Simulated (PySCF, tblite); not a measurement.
# C3H4BBrF radical: geometry, infrared bands and EPR parameters

Aim: predict the infrared bands and EPR parameters of C3H4BBrF radical (`[BH][C@@H]1[C@@H](F)[C@H]1Br`).

Computed with tblite 0.8.0 and PySCF 2.14.0, with density-fitted response routines of our own, on a single molecule in the gas phase. Atoms count from 0, in the outputs and in this text.

**1. Starting geometry**

10 atoms, charge 0, multiplicity 2; geometry from: force field or distance geometry start.

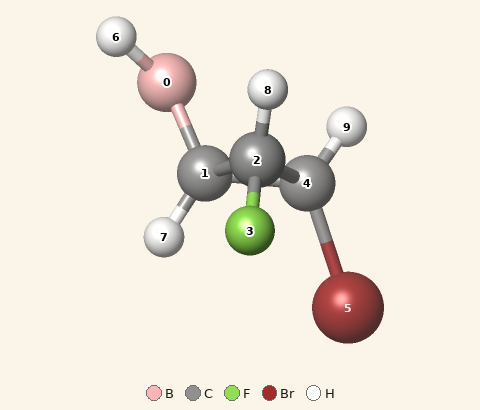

The starting geometry (boron pink, carbon grey, fluorine green, bromine red, hydrogen white), atoms numbered.

**2. Geometry optimisation with GFN2-xTB**

The job: settings as JSON, then the geometry in Å.

```
{"job": {"kind": "relax", "xc": "GFN2-xTB", "basis": "xTB"}, "charge": 0, "multiplicity": 2}
B      0.258400    -1.544300    -1.133400
C      0.573000    -0.188600    -0.359200
C     -0.275700     0.025600     0.887900
F      0.369100     0.712800     1.890900
C     -0.529900     0.853600    -0.362800
Br     0.127700     2.681200    -0.311800
H      0.381000    -2.582100    -0.598900
H      1.628200     0.177500    -0.245800
H     -1.063400    -0.723400     1.132000
H     -1.459600     0.592400    -0.921500
```

Command:

```console
OMP_NUM_THREADS=1 python probes_run.py task.json out
```

The driver reads the jobs from task.json and runs them one after another.

What it wrote:

```text
step      E/eV     max force
  0    -499.48389    1.320
  1    -499.61308    1.028
  2    -499.74011    0.726
  3    -499.76145    0.432
  4    -499.79530    0.345
  5    -499.80936    0.442
  6    -499.82534    0.402
  7    -499.83134    0.216
  8    -499.83537    0.177
  9    -499.83821    0.172
 10    -499.84101    0.173
 11    -499.84303    0.118
 12    -499.84471    0.124
 13    -499.84641    0.119
 14    -499.84827    0.149
 15    -499.85014    0.123
 16    -499.85183    0.158
 17    -499.85322    0.148
 18    -499.85425    0.080
 19    -499.85494    0.071
 20    -499.85554    0.091
 21    -499.85624    0.129
 22    -499.85697    0.122
 23    -499.85758    0.073
 24    -499.85802    0.057
 25    -499.85840    0.050
 26    -499.85879    0.066
 27    -499.85911    0.048
 28    -499.85932    0.047
 29    -499.85950    0.040
 30    -499.85968    0.039
 31    -499.85987    0.040
 32    -499.86008    0.058
 33    -499.86027    0.064
 34    -499.86044    0.045
 35    -499.86058    0.027
 36    -499.86067    0.024
 37    -499.86075    0.040
 38    -499.86085    0.046
 39    -499.86103    0.048
 40    -499.86133    0.066
 41    -499.86182    0.080
 42    -499.86248    0.092
 43    -499.86327    0.078
 44    -499.86380    0.206
 45    -499.86462    0.145
 46    -499.86565    0.099
 47    -499.86699    0.210
 48    -499.86788    0.132
 49    -499.86925    0.174
 50    -499.87105    0.175
 51    -499.87229    0.105
 52    -499.87428    0.101
 53    -499.87628    0.238
 54    -499.87822    0.130
 55    -499.87924    0.075
 56    -499.87992    0.092
 57    -499.88056    0.087
 58    -499.88161    0.086
 59    -499.88259    0.111
 60    -499.88306    0.033
 61    -499.88337    0.036
 62    -499.88356    0.032
 63    -499.88376    0.046
 64    -499.88387    0.054
 65    -499.88405    0.058
 66    -499.88421    0.049
 67    -499.88440    0.037
 68    -499.88455    0.027
 69    -499.88465    0.026
 70    -499.88474    0.024
 71    -499.88482    0.016
 72    -499.88487    0.016
 73    -499.88490    0.019
 74    -499.88494    0.020
 75    -499.88500    0.023
 76    -499.88506    0.015
 77    -499.88510    0.011
 78    -499.88511    0.002
```

The steps of the relaxation: (not every step is listed)

| step | energy from step 0 (eV) | largest force (eV/Å) |
| --- | --- | --- |
| 0 | 0.0000 | 1.3200 |
| 1 | -0.1292 | 1.0278 |
| 2 | -0.2562 | 0.7257 |
| 3 | -0.2776 | 0.4321 |
| 4 | -0.3114 | 0.3451 |
| 5 | -0.3255 | 0.4425 |
| 6 | -0.3415 | 0.4023 |
| 7 | -0.3475 | 0.2163 |
| 8 | -0.3515 | 0.1770 |
| 14 | -0.3644 | 0.1486 |
| 20 | -0.3717 | 0.0910 |
| 26 | -0.3749 | 0.0663 |
| 32 | -0.3762 | 0.0584 |
| 38 | -0.3770 | 0.0465 |
| 44 | -0.3799 | 0.2061 |
| 50 | -0.3872 | 0.1749 |
| 56 | -0.3960 | 0.0916 |
| 62 | -0.3997 | 0.0324 |
| 68 | -0.4007 | 0.0270 |
| 73 | -0.4010 | 0.0187 |
| 74 | -0.4010 | 0.0203 |
| 75 | -0.4011 | 0.0233 |
| 76 | -0.4012 | 0.0153 |
| 77 | -0.4012 | 0.0106 |
| 78 | -0.4012 | 0.0022 |

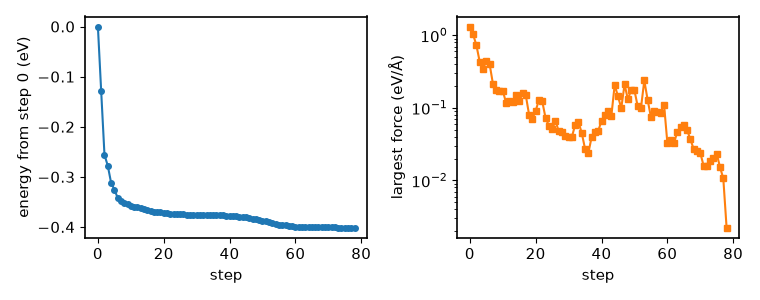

Energy and force, step by step.

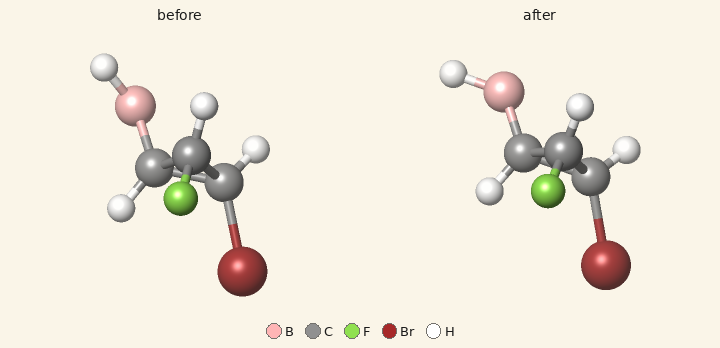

Before and after, at one scale.

Close pairs (by a distance rule), those that changed most:

| bond | before (Å) | after (Å) | change (Å) |
| --- | --- | --- | --- |
| B0–C1 | 1.593 | 1.527 | -0.066 |
| C2–C4 | 1.521 | 1.483 | -0.038 |
| C4–H9 | 1.116 | 1.081 | -0.035 |
| C1–H7 | 1.123 | 1.092 | -0.031 |
| C2–H8 | 1.114 | 1.084 | -0.030 |
| C2–F3 | 1.376 | 1.353 | -0.023 |
| C4–Br5 | 1.943 | 1.922 | -0.021 |
| B0–H6 | 1.174 | 1.160 | -0.014 |

The final coordinates are the input of the step that follows.

**3. Infrared spectrum with GFN2-xTB**

The job: settings as JSON, then the geometry in Å.

```
{"job": {"kind": "ir", "xc": "GFN2-xTB", "basis": "xTB"}, "charge": 0, "multiplicity": 2}
B      0.138128    -1.668186    -0.946095
C      0.442961    -0.326647    -0.284576
C     -0.344075     0.118335     0.936470
F      0.348766     0.690855     1.948086
C     -0.517861     0.857832    -0.337361
Br     0.196428     2.633950    -0.507206
H      0.862243    -2.565005    -1.076577
H      1.483592    -0.003286    -0.217423
H     -1.148354    -0.491212     1.332857
H     -1.452945     0.758019    -0.870701
```

What it wrote:

```text
mode    cm-1     km/mol
  1     112.8      3.50
  2     135.0      0.97
  3     211.5      3.13
  4     255.7     15.22
  5     288.5      4.46
  6     382.1      9.54
  7     478.9      9.36
  8     642.3      7.85
  9     695.8     10.74
 10     835.8      4.58
 11     929.9     41.47
 12     948.5     10.72
 13     994.6      6.58
 14    1039.8      2.96
 15    1070.8     80.46
 16    1124.6     10.45
 17    1189.3     14.81
 18    1212.8     19.25
 19    1243.8     31.13
 20    1372.8     79.86
 21    2719.5    137.56
 22    2941.5     10.18
 23    3036.3     12.36
 24    3054.7      8.53
```

Which atoms move in the most intense modes:

| cm⁻¹ | km/mol | atoms |
| --- | --- | --- |
| 256 | 15.2 | B0 43 %, H6 37 % |
| 930 | 41.5 | C4 23 %, C2 20 %, C1 20 %, H9 19 % |
| 1071 | 80.5 | H7 26 %, C2 18 %, C1 16 %, H9 13 % |
| 1189 | 14.8 | H9 62 %, H8 14 % |
| 1213 | 19.2 | H7 50 %, H8 17 %, C1 11 % |
| 1244 | 31.1 | H8 54 %, H7 12 %, C1 12 % |
| 1373 | 79.9 | C2 46 %, C1 21 %, C4 20 % |
| 2720 | 137.6 | H6 91 % |

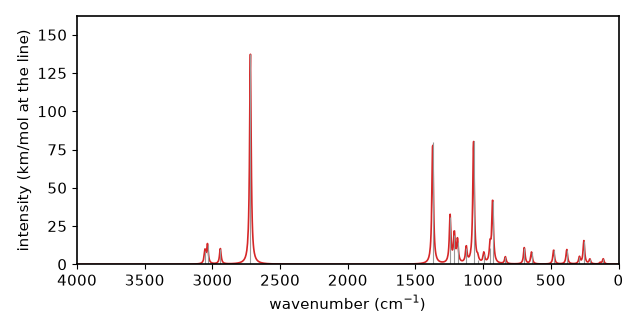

The infrared spectrum from these modes, unscaled. Lines are broadened to a width of 14 cm⁻¹ (Lorentzian).

**4. EPR parameters: B3LYP/def2-TZVP-core+pcH-1**

The job, as its differences from that of step 3:

```diff
@@ -1,2 +1,2 @@
-{"job": {"kind": "ir", "xc": "GFN2-xTB", "basis": "xTB"}, "charge": 0, "multiplicity": 2}
+{"job": {"kind": "epr", "basis": "pcH-1"}, "charge": 0, "multiplicity": 2}
 B      0.138128    -1.668186    -0.946095
```

With the program's defaults for keys left out, this is: UKS B3LYP, def2-TZVP-core on Br, pcH-1 on B C F H, non-relativistic, mean-field spin-orbit, GIAO.

What it wrote:

```text
UKS, coarse grid
  cycle   1  E = -2815.42571210  |g| = 1.60e+00
  cycle   2  E = -2815.39940190  |g| = 7.24e-01
  cycle   3  E = -2815.43827106  |g| = 4.78e-01
  cycle   4  E = -2815.49865448  |g| = 9.17e-02
  cycle   5  E = -2815.50046321  |g| = 2.13e-02
  cycle   6  E = -2815.50063834  |g| = 6.95e-03
  cycle   7  E = -2815.50066398  |g| = 1.54e-03
  cycle   8  E = -2815.50066382  |g| = 5.76e-04
UKS, final grid
  cycle   1  E = -2815.50064257  |g| = 7.06e-04
  cycle   2  E = -2815.50064245  |g| = 9.97e-04
  cycle   3  E = -2815.50064294  |g| = 1.06e-04
  cycle   4  E = -2815.50064297  |g| = 8.83e-05
  cycle   5  E = -2815.50064299  |g| = 3.33e-05
  cycle   6  E = -2815.50064299  |g| = 2.06e-05
E = -2815.50064299 Eh   <S^2> = 0.7515 (exact 0.7500)
g shifts (ppm)      1          2          3
  rmc           -92        -92        -92
  gc             20         13          6
  oz_so       -1866         79       1407
  total       -1938         -1       1320
hyperfine (MHz)  atom isotope    a_iso     a_fc   dipolar eigenvalues
    0   11B     361.43     361.52    -43.16    -42.98     86.15
    1   13C      10.71      10.73     -5.19     -3.74      8.94
    2   13C      -1.25      -1.24     -1.83      0.32      1.51
    3   19F       4.55       4.56     -7.87     -1.19      9.06
    4   13C      30.30      30.27     -2.73     -1.63      4.36
    5  79Br      -0.78      -0.55     -5.43     -0.86      6.29
    6    1H      58.68      58.69    -19.51     -2.07     21.57
    7    1H      72.29      72.29     -4.90     -1.05      5.95
    8    1H       0.48       0.48     -3.26     -2.38      5.64
    9    1H      -2.52      -2.52     -4.32     -1.76      6.08
```

Run time: 86 s. Hardware: 1 thread of Arm Neoverse V2, shared host; peak memory 0.99 GiB.

Principal g values 2.00038, 2.00232, 2.00364; g(iso) = 2.00211, against 2.00232 for a free electron.

Hyperfine couplings, nucleus by nucleus at this fixed geometry (no averaging over rotations):

| nuclei | isotope | a(iso) (MHz) | a(iso) (G, at g = 2.0023) | largest dipolar term (MHz) |
| --- | --- | --- | --- | --- |
| B0 | 11B | 361.4 | 129.0 | 86.1 |
| H7 | 1H | 72.3 | 25.8 | 5.9 |
| H6 | 1H | 58.7 | 20.9 | 21.6 |
| C4 | 13C | 30.3 | 10.8 | 4.4 |
| C1 | 13C | 10.7 | 3.8 | 8.9 |
| F3 | 19F | 4.5 | 1.6 | 9.1 |
| H9 | 1H | -2.5 | -0.9 | 6.1 |
| C2 | 13C | -1.3 | -0.4 | -1.8 |
| Br5 | 79Br | -0.8 | -0.3 | 6.3 |
| H8 | 1H | 0.5 | 0.2 | 5.6 |

Mulliken spin populations:

| atom | value (e) |
| --- | --- |
| B0 | 0.97 |
| C1 | -0.03 |
| C2 | 0.00 |
| F3 | 0.00 |
| C4 | 0.02 |
| Br5 | 0.00 |
| H6 | 0.01 |
| H7 | 0.03 |
| H8 | 0.00 |
| H9 | 0.00 |

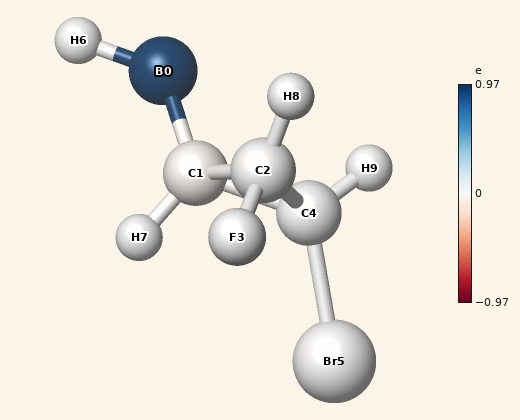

Mulliken spin populations, as colours on the atoms.

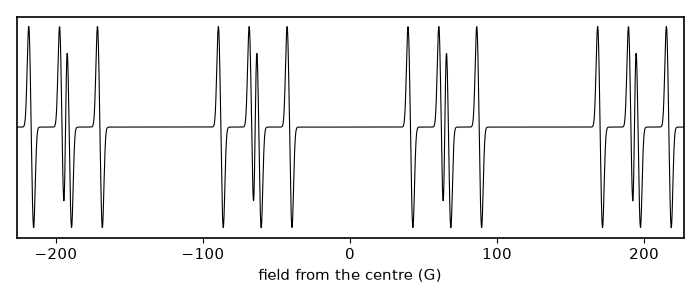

First-order isotropic spectrum (first derivative, main isotopes with spin only, couplings over 0.8 MHz, Gaussian width 1.1 G; couplings of the frozen geometry, rotation of groups not averaged beyond the rows shown).

The fields below are evaluated on a grid from the run's orbitals.

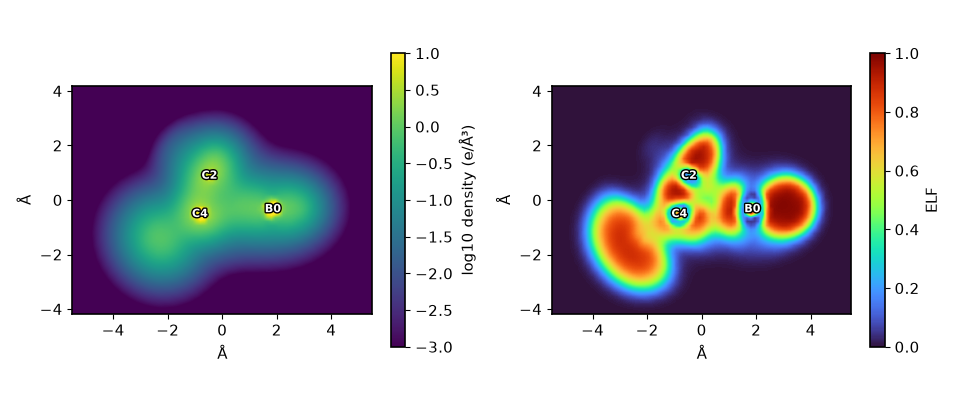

Density (left) and ELF (right) in a plane through or near 3 of the atoms.

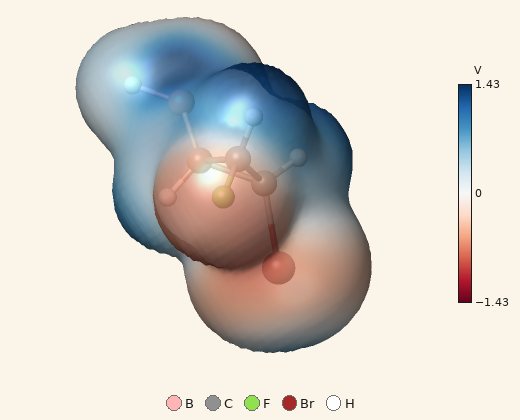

The potential that a unit positive charge feels on the 0.002 e/bohr³ surface, from -0.85 V near F3 to 1.43 V near B0.

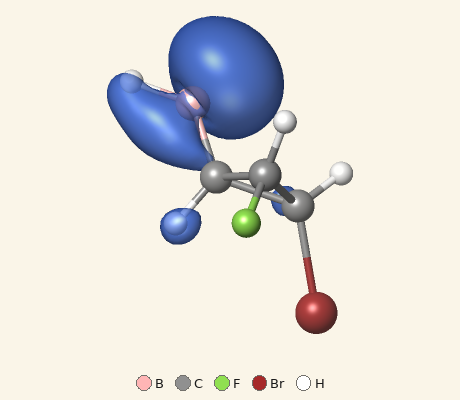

Spin density at ±0.03 e/Å³ (alpha excess blue, beta excess red).

**5. Summary of results**

```
                                                                  quantity                  value
                                 strongest single infrared mode (GFN2-xTB)  2720 cm⁻¹, 138 km/mol
                                              zero-point energy (GFN2-xTB)          38.5 kcal/mol
                                                            g(iso) (B3LYP)                2.00211
                                                                      ⟨S²⟩     0.752 (exact 0.75)
                                                            largest a(iso)   11B on B0, 361.4 MHz
potential on the surface of density 0.002 e/bohr³, 1st and 99th percentile     -0.85 V and 1.43 V
```

**Reading.** Relaxing lowered the energy by 0.401 eV in 78 steps; the close pair that moved most is B0–C1, from 1.593 to 1.527 Å. No mode is imaginary among the 24: a minimum at this level. The strongest single mode, at 2720 cm⁻¹, moves mainly H6. Unscaled tight-binding wavenumbers are off by several per cent, some by more. Its intensities can rank the bands wrongly. Most of the unpaired spin sits on B0 (0.97 e). The isotropic g lies 0.2 ppt below the free-electron value. The hyperfine terms hold no scalar relativity, which the heavier nuclei need. The conformer search found further structures of the same energy, which may be mirror or relabelled copies of this one.
